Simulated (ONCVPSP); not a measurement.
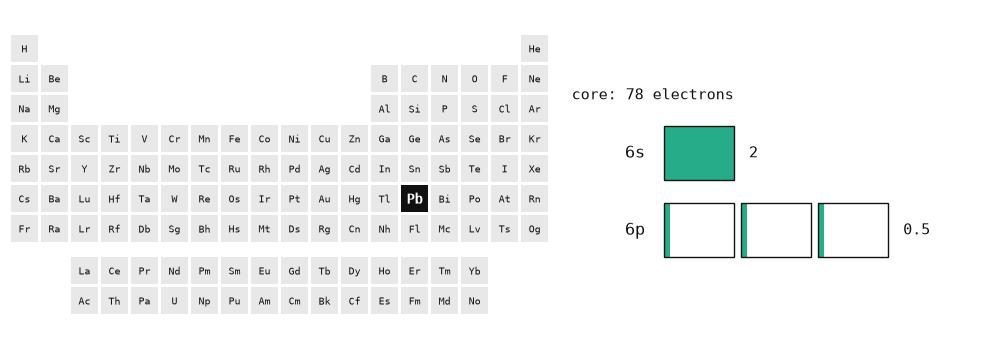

Left, the place of lead in the periodic table; right, the valence shells of the reference configuration: a box for each of the 2l + 1 orbitals, shaded by the share of the shell that is filled, with the electron count at the right. The shells are those of the unaltered input.

# Run report: Pb, pseudopotential generation

Lead (Pb, Z = 82), core [Xe] 4f14 5d10, reference valence 6s2 6p0.5 (an ion of charge +1.5), valence charge 4. (This line and the method describe the unaltered input from which the odd one was made.) Level asked for: ONCV potential, LDA (Perdew-Zunger), scalar-relativistic, made with ONCVPSP 4.0.1.

## Input
```
# ATOM AND REFERENCE CONFIGURATION
# atsym  z   nc   nv     iexc    psfile
  Pb 82.00   13    2        3      upf
#
#   n    l    f
    1    0    2.00
    2    0    2.00
    2    1    6.00
    3    0    2.00
    3    1    6.00
    3    2   10.00
    4    0    2.00
    4    1    6.00
    4    2   10.00
    4    3   14.00
    5    0    2.00
    5    1    6.00
    5    2   10.00
    6    0    2.00
    6    1    0.50
#
# PSEUDOPOTENTIAL AND OPTIMIZATION
# lmax
    1
#
#   l,   rc,      ep,       ncon, nbas, qcut
    0    1.85    0.00    3    7    2.70
    1    2.25    0.00    4    8    3.30
#
# LOCAL POTENTIAL
# lloc, lpopt,  rc(5),   dvloc0
    4    5    1.50    0.00
#
# VANDERBILT-KLEINMAN-BYLANDER PROJECTORs
# l, nproj, debl
    0    2    1.70
    1    1    1.00
#
# MODEL CORE CHARGE
# icmod, fcfact, rcfact
    0    0.00    0.00
#
# LOG DERIVATIVE ANALYSIS
# epsh1, epsh2, depsh
   -2.00    5.00    0.02
#
# OUTPUT GRID
# rlmax, drl
    6.00    0.00
#
# TEST CONFIGURATIONS
# ncnf
    4
# nvcnf
#   n    l    f
    2
    6    0    2.00
    6    1    2.00
#
    2
    6    0    2.00
    6    1    1.00
#
    2
    6    0    2.00
    6    1    0.00
#
    2
    6    0    0.00
    6    1    4.00
#
```

Hardware: 1 CPU thread, shared host.

Run as:
```bash
oncvpsp.x < Pb.dat > Pb.out
```

## Output (extracts)
```
ONCVPSP  (Optimized Norm-Conservinng Vanderbilt PSeudopotential)
scalar-relativistic version 4.0.1

ONCVPSP  (Optimized Norm-Conservinng Vanderbilt PSeudopotential)
scalar-relativistic version 4.0.1 03/01/2019

While it is not required under the terms of the GNU GPL, it is
suggested that you cite D. R. Hamann, Phys. Rev. B 88, 085117 (2013)
in any publication utilizing these pseudopotentials.

test_data: must have drl > 0.0
ERROR: test_data found   1 ERROR; stopping
```

## What the run reported

```tsv
quantity	value
outcome	refused by the program
```

## Diagnosis

The input is odd on purpose: drl set to zero. The generator stopped with the message “test_data: must have drl > 0.0”.

Time and hardware: the ONCVPSP run behind this lasted 0.01 s of wall time on one thread (processor not recorded).
